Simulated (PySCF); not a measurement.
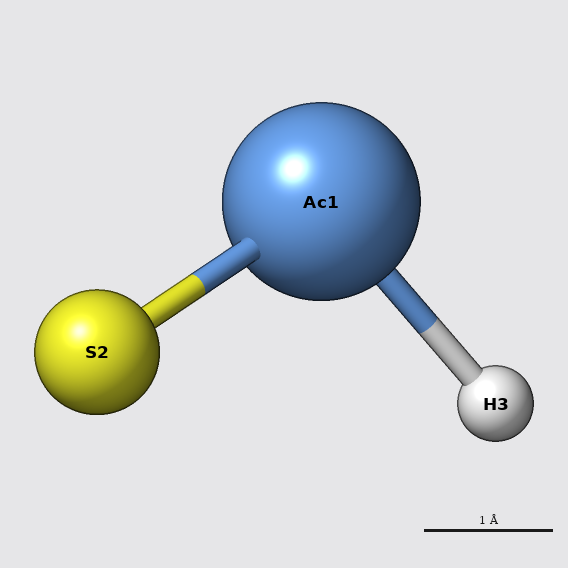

Orthographic view with a scale bar. The species is neutral and a spin singlet. The geometry was computed by an optimisation with PBE0/RSC97/def2-TZVP with core potentials.

Write Cartesian coordinates in Å in the frame of the picture: x to the right, y up, z towards the viewer, origin at the mean of the atomic positions.

```xyz
3
AcHS
Ac   0.13   0.92  -0.22
S   -1.62  -0.26   1.07
H    1.49  -0.66  -0.85
```

The search tried a few shapes and spins; others may lie lower.

Cost: the calculation behind this (3 atoms in its input) needed 44 s on 4 threads (processor not recorded).
